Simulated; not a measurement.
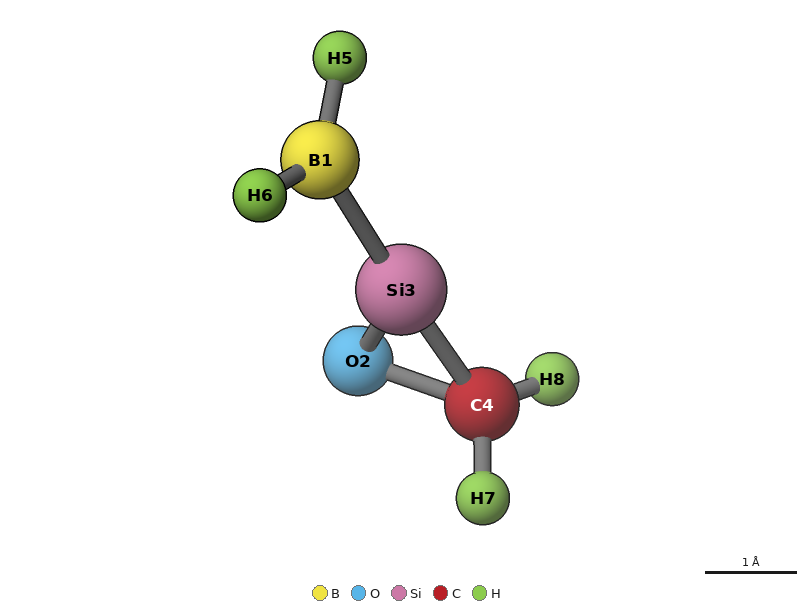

Atoms carry their numbers in the input. State: charge +1, singlet. The geometry was computed by an optimisation with PBE0-D4/def2-TZVP. No frequency run is at hand to confirm it as a minimum.

What are the angles Si3–B1–H5, H5–B1–H6, Si3–O2–C4, B1–Si3–O2, B1–Si3–C4, O2–Si3–C4, O2–C4–Si3, O2–C4–H7, Si3–C4–H7, H7–C4–H8?

```csv
angle,degrees
Si3–B1–H5,116.0
H5–B1–H6,128.0
Si3–O2–C4,71.0
B1–Si3–O2,132.1
B1–Si3–C4,176.3
O2–Si3–C4,51.6
O2–C4–Si3,57.3
O2–C4–H7,113.4
Si3–C4–H7,120.4
H7–C4–H8,116.4
```

The PBE0-D4/def2-TZVP run behind this (8 atoms in its input) took 22 s of wall time on 2 threads of Arm Neoverse V2. The host was shared, and the program was a development build.
